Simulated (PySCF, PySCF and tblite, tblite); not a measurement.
# C₃H₆BrF: conformers and averaged spectra

Aim: find the conformers of C₃H₆BrF (`C[C@H](F)CBr`), weigh them, and average their properties.

Programs: PySCF 2.14.0 with density-fitted response routines of our own, and tblite 0.8.0. All values are computed, except where a source is named. Atoms count from 0 throughout.

## (1) The starting structure

11 atoms, charge 0, multiplicity 1; geometry from: MMFF94s geometry.

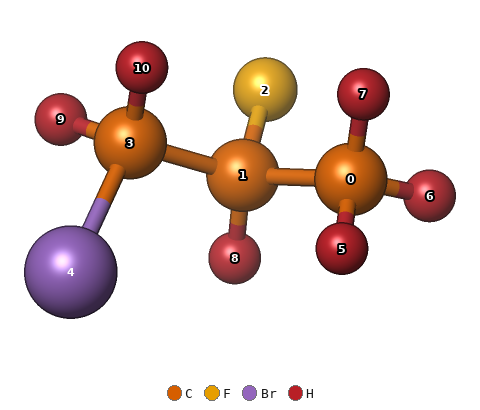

The starting geometry (carbon orange, fluorine amber, bromine purple, hydrogen red), atoms numbered.

## (2) GFN2-xTB relaxation, conformer 1

Job settings and geometry (Å):

```
{"job": {"xc": "GFN2-xTB", "basis": "xTB", "kind": "relax"}, "charge": 0, "multiplicity": 1}
C      1.280600    -0.279800     0.025000
C      0.036300     0.587900    -0.216800
F      0.194400     1.708700     0.553800
C     -1.255200    -0.080100     0.201800
Br    -1.792300    -1.459000    -1.054600
H      1.257100    -1.183200    -0.589300
H      2.176400     0.295400    -0.218800
H      1.356500    -0.560500     1.083600
H      0.008000     0.902200    -1.251900
H     -2.076900     0.636200     0.250700
H     -1.179400    -0.565000     1.190500
```

Command:

```console
$ OMP_NUM_THREADS=1 python ens_run.py task.json out
```

The driver reads the study from task.json and runs its stages one after another.

The program printed:

```text
step      E/eV     max force
  0    -497.96358    1.187
  1    -497.98890    0.252
  2    -497.99241    0.141
  3    -497.99408    0.112
  4    -497.99648    0.149
  5    -497.99782    0.112
  6    -497.99854    0.057
  7    -497.99895    0.059
  8    -497.99935    0.062
  9    -497.99968    0.053
 10    -497.99994    0.050
 11    -498.00018    0.044
 12    -498.00045    0.044
 13    -498.00073    0.053
 14    -498.00095    0.039
 15    -498.00095    0.039
 16    -498.00105    0.031
 17    -498.00127    0.031
 18    -498.00133    0.029
 19    -498.00145    0.022
 20    -498.00151    0.026
 21    -498.00158    0.026
 22    -498.00166    0.025
 23    -498.00177    0.029
 24    -498.00187    0.027
 25    -498.00197    0.033
 26    -498.00208    0.031
 27    -498.00219    0.032
 28    -498.00229    0.028
 29    -498.00240    0.031
 30    -498.00251    0.037
 31    -498.00261    0.029
 32    -498.00268    0.026
 33    -498.00272    0.019
 34    -498.00275    0.020
 35    -498.00277    0.017
 36    -498.00281    0.023
 37    -498.00284    0.019
 38    -498.00287    0.016
 39    -498.00289    0.014
 40    -498.00290    0.012
 41    -498.00292    0.011
 42    -498.00293    0.009
 43    -498.00295    0.011
 44    -498.00296    0.010
 45    -498.00296    0.007
 46    -498.00297    0.006
 47    -498.00298    0.007
 48    -498.00298    0.007
 49    -498.00299    0.005
 50    -498.00299    0.004
 51    -498.00299    0.004
 52    -498.00299    0.005
 53    -498.00299    0.006
 54    -498.00300    0.005
 55    -498.00300    0.005
 56    -498.00300    0.006
 57    -498.00301    0.008
 58    -498.00301    0.010
 59    -498.00302    0.009
 60    -498.00302    0.009
 61    -498.00303    0.007
 62    -498.00303    0.012
 63    -498.00304    0.012
 64    -498.00305    0.008
 65    -498.00305    0.005
 66    -498.00305    0.004
```

Relaxing gained 0.039 eV and moved the atoms by 0.05 Å on average (rms).

GFN2-xTB relaxation, conformer 2:

Job settings and geometry (Å):

```
{"job": {"xc": "GFN2-xTB", "basis": "xTB", "kind": "relax"}, "charge": 0, "multiplicity": 1}
C      1.269300     0.314700    -0.366300
C      0.126700    -0.168400     0.513700
F      0.385200    -1.488100     0.811900
C     -1.211700    -0.056700    -0.184400
Br    -2.660700    -0.402100     1.095600
H      1.301400    -0.264600    -1.294800
H      1.139700     1.378200    -0.622100
H      2.228300     0.192300     0.145900
H      0.146500     0.374300     1.471400
H     -1.325900    -0.812400    -0.961900
H     -1.393300     0.935500    -0.577400
```

The program printed:

```text
step      E/eV     max force
  0    -497.88956    0.672
  1    -497.90397    0.253
  2    -497.90744    0.117
  3    -497.90837    0.098
  4    -497.90978    0.093
  5    -497.91020    0.059
  6    -497.91054    0.046
  7    -497.91086    0.045
  8    -497.91114    0.046
  9    -497.91133    0.037
 10    -497.91133    0.037
 11    -497.91142    0.033
 12    -497.91173    0.037
 13    -497.91182    0.037
 14    -497.91205    0.030
 15    -497.91217    0.036
 16    -497.91233    0.036
 17    -497.91247    0.033
 18    -497.91264    0.038
 19    -497.91280    0.032
 20    -497.91294    0.034
 21    -497.91303    0.027
 22    -497.91308    0.018
 23    -497.91311    0.016
 24    -497.91313    0.014
 25    -497.91315    0.015
 26    -497.91318    0.015
 27    -497.91320    0.019
 28    -497.91324    0.022
 29    -497.91330    0.030
 30    -497.91339    0.036
 31    -497.91352    0.035
 32    -497.91366    0.032
 33    -497.91377    0.026
 34    -497.91383    0.021
 35    -497.91388    0.019
 36    -497.91392    0.019
 37    -497.91399    0.026
 38    -497.91407    0.030
 39    -497.91414    0.028
 40    -497.91417    0.013
 41    -497.91418    0.008
 42    -497.91419    0.008
 43    -497.91420    0.011
 44    -497.91421    0.007
 45    -497.91421    0.004
 46    -497.91421    0.006
 47    -497.91421    0.005
 48    -497.91422    0.005
 49    -497.91422    0.006
 50    -497.91422    0.007
 51    -497.91423    0.007
 52    -497.91423    0.007
 53    -497.91424    0.008
 54    -497.91425    0.010
 55    -497.91426    0.010
 56    -497.91427    0.008
 57    -497.91428    0.009
 58    -497.91428    0.008
 59    -497.91429    0.006
 60    -497.91430    0.004
 61    -497.91430    0.005
 62    -497.91430    0.003
```

The energy fell by 0.025 eV, and the atoms moved 0.06 Å (root mean square).

## (3) DFT optimisation, conformer 1: PBE0-D3(BJ)/def2-SVP

Job settings and geometry (Å):

```
{"job": {"kind": "geom", "xc": "PBE0", "basis": "def2-SVP", "d3": "d3bj", "grid": 1, "maxiter": 40}, "charge": 0, "multiplicity": 1}
C      1.271606    -0.290493     0.015931
C      0.053334     0.591116    -0.192787
F      0.174730     1.726594     0.589629
C     -1.253757    -0.078365     0.213324
Br    -1.697695    -1.507198    -1.017797
H      1.204281    -1.173412    -0.613672
H      2.172003     0.260403    -0.243151
H      1.337656    -0.594877     1.058547
H     -0.004378     0.947175    -1.230209
H     -2.074903     0.637791     0.185732
H     -1.177453    -0.516064     1.208488
```

The program printed:

```text
step   0  E = -2790.92729413  max force = 0.010130
step   1  E = -2790.92802837  max force = 0.001421
step   2  E = -2790.92804185  max force = 0.000224
optimisation converged
```

Run time: 13 s. Hardware: 1 thread of Arm Neoverse V2, shared host; peak memory 0.51 GiB.

Gain 0.020 eV; displacement 0.03 Å root mean square.

## (4) DFT optimisation, conformer 2: PBE0-D3(BJ)/def2-SVP

Job settings and geometry (Å):

```
{"job": {"kind": "geom", "xc": "PBE0", "basis": "def2-SVP", "d3": "d3bj", "grid": 1, "maxiter": 40}, "charge": 0, "multiplicity": 1}
C      1.260016     0.336283    -0.377404
C      0.144296    -0.177528     0.521855
F      0.398856    -1.498280     0.830446
C     -1.207219    -0.087817    -0.170437
Br    -2.691809    -0.323306     1.074371
H      1.244233    -0.185900    -1.331433
H      1.142854     1.402392    -0.547749
H      2.219831     0.156868     0.100234
H      0.133309     0.358516     1.480000
H     -1.300058    -0.870417    -0.922629
H     -1.338887     0.891862    -0.625711
```

The program printed:

```text
step   0  E = -2790.92532583  max force = 0.014748
step   1  E = -2790.92646173  max force = 0.002873
step   2  E = -2790.92657367  max force = 0.000707
step   3  E = -2790.92658725  max force = 0.000253
optimisation converged
```

Run time: 18 s. Hardware: 1 thread of Arm Neoverse V2, shared host; peak memory 0.51 GiB.

The energy fell by 0.034 eV, and the atoms moved 0.10 Å (root mean square).

## (5) Shieldings, conformer 1: WP04/pcSseg-1

Job settings and geometry (Å):

```
{"job": {"xc": "WP04", "basis": "pcSseg-1", "kind": "nmr", "pop": true}, "charge": 0, "multiplicity": 1}
C      1.235202    -0.301614     0.064348
C      0.013213     0.563506    -0.111188
F      0.144069     1.695981     0.673208
C     -1.290433    -0.084926     0.318496
Br    -1.789409    -1.547716    -0.847141
H      1.168741    -1.198525    -0.566994
H      2.137363     0.260355    -0.214694
H      1.331738    -0.616865     1.114719
H     -0.080160     0.895643    -1.160350
H     -2.104419     0.649403     0.279947
H     -1.214305    -0.489309     1.336937
```

The program printed:

```text
coarse grid: 43008 points
cycle   1  E = -2809.0487623878  dE = -8.624e-01  |g| = 8.700e-01  |ddm| = 2.857e+00
cycle   2  E = -2808.9293043780  dE =  1.195e-01  |g| = 1.195e+00  |ddm| = 1.378e+00
cycle   3  E = -2809.1472700590  dE = -2.180e-01  |g| = 1.758e-01  |ddm| = 9.589e-01
cycle   4  E = -2809.1513170762  dE = -4.047e-03  |g| = 8.066e-02  |ddm| = 1.731e-01
cycle   5  E = -2809.1526947000  dE = -1.378e-03  |g| = 9.928e-03  |ddm| = 5.832e-02
cycle   6  E = -2809.1527156209  dE = -2.092e-05  |g| = 5.949e-03  |ddm| = 1.798e-02
cycle   7  E = -2809.1527219974  dE = -6.376e-06  |g| = 1.274e-03  |ddm| = 5.692e-03
final grid: 90536 points
cycle   8  E = -2809.1526062426  dE =  4.222e-07  |g| = 1.916e-03  |ddm| = 3.013e-03
cycle   9  E = -2809.1526046424  dE =  1.600e-06  |g| = 3.138e-03  |ddm| = 3.912e-03
cycle  10  E = -2809.1526071555  dE = -2.513e-06  |g| = 2.055e-04  |ddm| = 2.612e-03
cycle  11  E = -2809.1526071643  dE = -8.865e-09  |g| = 2.924e-05  |ddm| = 2.090e-04
cycle  12  E = -2809.1526071645  dE = -1.801e-10  |g| = 1.003e-05  |ddm| = 3.050e-05
converged SCF energy = -2809.1526071645

GIAO shielding tensors (ppm)
atom      isotropic    diamagn.    paramagn.     s11        s22        s33       span
  0 C      151.538     249.138     -97.599    141.098    142.857    170.660     29.562
  1 C       78.356     243.412    -165.056     39.988     58.694    136.385     96.398
  2 F      361.515     476.606    -115.091    331.662    358.068    394.814     63.152
  3 C      125.659     248.189    -122.530     98.301    128.780    149.896     51.595
  4 Br    2244.966    3129.292    -884.327   1787.280   1921.979   3025.639   1238.359
  5 H       29.904      29.852       0.052     24.511     31.488     33.713      9.202
  6 H       30.000      28.769       1.231     26.377     27.418     36.206      9.830
  7 H       30.434      30.003       0.430     27.227     28.649     35.425      8.198
  8 H       27.203      29.886      -2.683     24.251     28.340     29.016      4.766
  9 H       28.167      28.576      -0.409     21.812     27.835     34.856     13.044
 10 H       28.586      29.633      -1.047     23.303     27.566     34.887     11.584
```

It took 10 s on 1 thread of Arm Neoverse V2, shared host; peak memory 0.81 GiB.

In short: HOMO -9.21 eV, LUMO -2.29 eV; dipole 0.58 D.

## (6) Single-point energy, conformer 1: B3LYP/def2-SVP

Changed since step 5:

```diff
@@ -1,2 +1,2 @@
-{"job": {"xc": "WP04", "basis": "pcSseg-1", "kind": "nmr", "pop": true}, "charge": 0, "multiplicity": 1}
+{"job": {"xc": "B3LYP", "basis": "def2-SVP", "kind": "sp"}, "charge": 0, "multiplicity": 1}
 C      1.235202    -0.301614     0.064348
```

The program printed:

```text
coarse grid: 43008 points
cycle   1  E = -2791.4320466896  dE = -7.445e-01  |g| = 5.284e-01  |ddm| = 3.226e+00
cycle   2  E = -2791.3866729707  dE =  4.537e-02  |g| = 7.559e-01  |ddm| = 1.198e+00
cycle   3  E = -2791.4820419910  dE = -9.537e-02  |g| = 7.417e-02  |ddm| = 7.386e-01
cycle   4  E = -2791.4830327541  dE = -9.908e-04  |g| = 2.753e-02  |ddm| = 8.581e-02
cycle   5  E = -2791.4832146005  dE = -1.818e-04  |g| = 4.769e-03  |ddm| = 2.934e-02
cycle   6  E = -2791.4832199528  dE = -5.352e-06  |g| = 2.270e-03  |ddm| = 9.165e-03
final grid: 90536 points
cycle   7  E = -2791.4831412692  dE =  1.502e-06  |g| = 3.359e-03  |ddm| = 6.790e-03
cycle   8  E = -2791.4831372905  dE =  3.979e-06  |g| = 5.173e-03  |ddm| = 9.432e-03
cycle   9  E = -2791.4831440799  dE = -6.789e-06  |g| = 2.273e-04  |ddm| = 5.588e-03
cycle  10  E = -2791.4831440899  dE = -1.002e-08  |g| = 4.414e-05  |ddm| = 2.414e-04
cycle  11  E = -2791.4831440902  dE = -3.411e-10  |g| = 5.519e-06  |ddm| = 4.149e-05
converged SCF energy = -2791.4831440902
```

Wall time 3.5 s (1 thread of Arm Neoverse V2, shared host); peak memory 0.59 GiB.

In short: HOMO -7.70 eV, LUMO -0.05 eV; dipole 0.46 D.

## (7) Shieldings, conformer 2: WP04/pcSseg-1

Job settings and geometry (Å):

```
{"job": {"xc": "WP04", "basis": "pcSseg-1", "kind": "nmr", "pop": false}, "charge": 0, "multiplicity": 1}
C      1.299259     0.286392    -0.221471
C      0.067536    -0.178385     0.525785
F      0.228865    -1.499381     0.875293
C     -1.181185    -0.039941    -0.314693
Br    -2.786685    -0.509465     0.661031
H      1.403252    -0.249139    -1.177252
H      1.253770     1.366022    -0.425719
H      2.193415     0.085506     0.385128
H     -0.055030     0.399585     1.458863
H     -1.131486    -0.707317    -1.185503
H     -1.308150     0.995611    -0.655230
```

The program printed:

```text
coarse grid: 43008 points
cycle   1  E = -2809.0460235027  dE = -8.531e-01  |g| = 8.712e-01  |ddm| = 2.869e+00
cycle   2  E = -2808.9325586998  dE =  1.135e-01  |g| = 1.186e+00  |ddm| = 1.379e+00
cycle   3  E = -2809.1467196364  dE = -2.142e-01  |g| = 1.667e-01  |ddm| = 9.282e-01
cycle   4  E = -2809.1501000584  dE = -3.380e-03  |g| = 7.988e-02  |ddm| = 1.501e-01
cycle   5  E = -2809.1515348445  dE = -1.435e-03  |g| = 1.331e-02  |ddm| = 6.284e-02
cycle   6  E = -2809.1515767326  dE = -4.189e-05  |g| = 6.025e-03  |ddm| = 2.147e-02
cycle   7  E = -2809.1515828433  dE = -6.111e-06  |g| = 1.181e-03  |ddm| = 4.869e-03
final grid: 90536 points
cycle   8  E = -2809.1515945003  dE =  2.184e-07  |g| = 1.574e-03  |ddm| = 2.497e-03
cycle   9  E = -2809.1515937586  dE =  7.417e-07  |g| = 2.325e-03  |ddm| = 2.792e-03
cycle  10  E = -2809.1515950795  dE = -1.321e-06  |g| = 2.381e-04  |ddm| = 1.799e-03
cycle  11  E = -2809.1515950920  dE = -1.249e-08  |g| = 3.033e-05  |ddm| = 2.590e-04
cycle  12  E = -2809.1515950922  dE = -1.828e-10  |g| = 1.037e-05  |ddm| = 2.901e-05
converged SCF energy = -2809.1515950922

GIAO shielding tensors (ppm)
atom      isotropic    diamagn.    paramagn.     s11        s22        s33       span
  0 C      149.755     248.847     -99.091    133.258    143.666    172.342     39.084
  1 C       78.580     243.712    -165.132     48.491     70.044    117.205     68.714
  2 F      371.859     476.672    -104.813    356.124    368.865    390.587     34.463
  3 C      122.764     247.838    -125.074     90.668    128.327    149.297     58.629
  4 Br    2188.530    3127.444    -938.914   1638.462   1887.505   3039.623   1401.161
  5 H       30.304      30.099       0.205     26.871     29.019     35.024      8.153
  6 H       30.657      30.091       0.566     26.801     28.797     36.373      9.572
  7 H       29.848      28.595       1.253     26.123     27.546     35.874      9.751
  8 H       27.244      29.820      -2.576     24.726     27.312     29.693      4.967
  9 H       28.323      29.409      -1.087     22.186     27.908     34.876     12.690
 10 H       28.624      29.804      -1.179     21.624     28.967     35.282     13.658
```

Wall time 8.7 s (1 thread of Arm Neoverse V2, shared host); peak memory 0.82 GiB.

In short: HOMO -8.97 eV, LUMO -2.14 eV; dipole 3.05 D.

## (8) Single-point energy, conformer 2: B3LYP/def2-SVP

Changed since step 7:

```diff
@@ -1,2 +1,2 @@
-{"job": {"xc": "WP04", "basis": "pcSseg-1", "kind": "nmr", "pop": false}, "charge": 0, "multiplicity": 1}
+{"job": {"xc": "B3LYP", "basis": "def2-SVP", "kind": "sp"}, "charge": 0, "multiplicity": 1}
 C      1.299259     0.286392    -0.221471
```

The program printed:

```text
coarse grid: 43008 points
cycle   1  E = -2791.4288783109  dE = -7.352e-01  |g| = 5.325e-01  |ddm| = 3.247e+00
cycle   2  E = -2791.3827387729  dE =  4.614e-02  |g| = 7.649e-01  |ddm| = 1.281e+00
cycle   3  E = -2791.4809732638  dE = -9.823e-02  |g| = 7.418e-02  |ddm| = 7.640e-01
cycle   4  E = -2791.4819394079  dE = -9.661e-04  |g| = 2.881e-02  |ddm| = 8.261e-02
cycle   5  E = -2791.4821436083  dE = -2.042e-04  |g| = 6.021e-03  |ddm| = 3.600e-02
cycle   6  E = -2791.4821527499  dE = -9.142e-06  |g| = 2.776e-03  |ddm| = 1.161e-02
final grid: 90536 points
cycle   7  E = -2791.4821523626  dE =  1.908e-06  |g| = 3.916e-03  |ddm| = 7.200e-03
cycle   8  E = -2791.4821475845  dE =  4.778e-06  |g| = 5.827e-03  |ddm| = 1.025e-02
cycle   9  E = -2791.4821560155  dE = -8.431e-06  |g| = 3.555e-04  |ddm| = 6.187e-03
cycle  10  E = -2791.4821560415  dE = -2.607e-08  |g| = 5.839e-05  |ddm| = 3.255e-04
cycle  11  E = -2791.4821560421  dE = -5.784e-10  |g| = 5.126e-06  |ddm| = 5.614e-05
converged SCF energy = -2791.4821560421
```

Run time: 3.5 s. Hardware: 1 thread of Arm Neoverse V2, shared host; peak memory 0.6 GiB.

In short: HOMO -7.48 eV, LUMO 0.05 eV; dipole 2.76 D.

## (9) Couplings, conformer 1: B3LYP/6-31G*+pcJ-1

Job settings and geometry (Å):

```
{"job": {"xc": "B3LYP", "basis": {"default": "6-31G*", "H": "pcJ-1", "F": "pcJ-1"}, "nuclei": ["H", "F", "P", "Si", "B"], "kind": "j"}, "charge": 0, "multiplicity": 1}
C      1.235202    -0.301614     0.064348
C      0.013213     0.563506    -0.111188
F      0.144069     1.695981     0.673208
C     -1.290433    -0.084926     0.318496
Br    -1.789409    -1.547716    -0.847141
H      1.168741    -1.198525    -0.566994
H      2.137363     0.260355    -0.214694
H      1.331738    -0.616865     1.114719
H     -0.080160     0.895643    -1.160350
H     -2.104419     0.649403     0.279947
H     -1.214305    -0.489309     1.336937
```

The program printed:

```text
coarse grid: 43008 points
cycle   1  E = -2791.6148129565  dE = -7.149e-01  |g| = 5.247e-01  |ddm| = 2.694e+00
cycle   2  E = -2791.5774760071  dE =  3.734e-02  |g| = 7.468e-01  |ddm| = 7.755e-01
cycle   3  E = -2791.6619972697  dE = -8.452e-02  |g| = 7.733e-02  |ddm| = 4.404e-01
cycle   4  E = -2791.6629810513  dE = -9.838e-04  |g| = 2.950e-02  |ddm| = 7.596e-02
cycle   5  E = -2791.6631769215  dE = -1.959e-04  |g| = 4.833e-03  |ddm| = 2.571e-02
cycle   6  E = -2791.6631824253  dE = -5.504e-06  |g| = 1.793e-03  |ddm| = 7.901e-03
final grid: 90536 points
cycle   7  E = -2791.6630977957  dE =  7.989e-07  |g| = 2.609e-03  |ddm| = 5.484e-03
cycle   8  E = -2791.6630955764  dE =  2.219e-06  |g| = 3.963e-03  |ddm| = 7.190e-03
cycle   9  E = -2791.6630994758  dE = -3.899e-06  |g| = 2.037e-04  |ddm| = 4.163e-03
cycle  10  E = -2791.6630994845  dE = -8.638e-09  |g| = 3.752e-05  |ddm| = 2.139e-04
cycle  11  E = -2791.6630994847  dE = -2.256e-10  |g| = 8.235e-06  |ddm| = 2.976e-05
converged SCF energy = -2791.6630994847

Indirect spin-spin couplings (Hz)
  i      j    bonds     total        FC       PSO       DSO        SD
  2 F    5 H    3     51.128    52.537     0.538    -1.863    -0.085
  2 F    6 H    3      8.124     6.978     1.642    -0.086    -0.411
  2 F    7 H    3      9.777     8.612     1.599    -0.084    -0.350
  2 F    8 H    2     54.647    50.350     8.464    -0.713    -3.454
  2 F    9 H    3      9.981     8.956     1.192     0.499    -0.666
  2 F   10 H    3      3.076     2.019     1.348     0.100    -0.391
  5 H    6 H    2    -15.247   -15.054     1.972    -2.166         -
  5 H    7 H    2    -14.742   -14.642     1.881    -1.981         -
  5 H    8 H    3      2.099     1.765     0.170     0.165         -
  5 H    9 H    4     -0.603    -0.062     1.108    -1.649         -
  6 H    7 H    2    -13.466   -13.158     1.890    -2.198         -
  6 H    8 H    3      4.781     4.634     0.186    -0.039         -
  6 H    9 H    4      2.388     2.783     1.315    -1.710         -
  6 H   10 H    4     -0.586    -0.335     1.076    -1.327         -
  7 H    8 H    3     13.269    13.995     1.834    -2.560         -
  7 H    9 H    4     -0.569    -0.284     1.029    -1.314         -
  7 H   10 H    4      0.539    -0.325    -1.053     1.917         -
  8 H    9 H    3      4.561     4.073     0.149     0.339         -
  8 H   10 H    3     11.985    12.606     1.764    -2.385         -
  9 H   10 H    2    -10.794   -11.290     1.630    -1.133         -
```

Run time: 14 s. Hardware: 1 thread of Arm Neoverse V2, shared host; peak memory 0.84 GiB.

Key values: HOMO -7.82 eV, LUMO -0.28 eV; dipole 0.51 D.

[end of part 1 of 2]
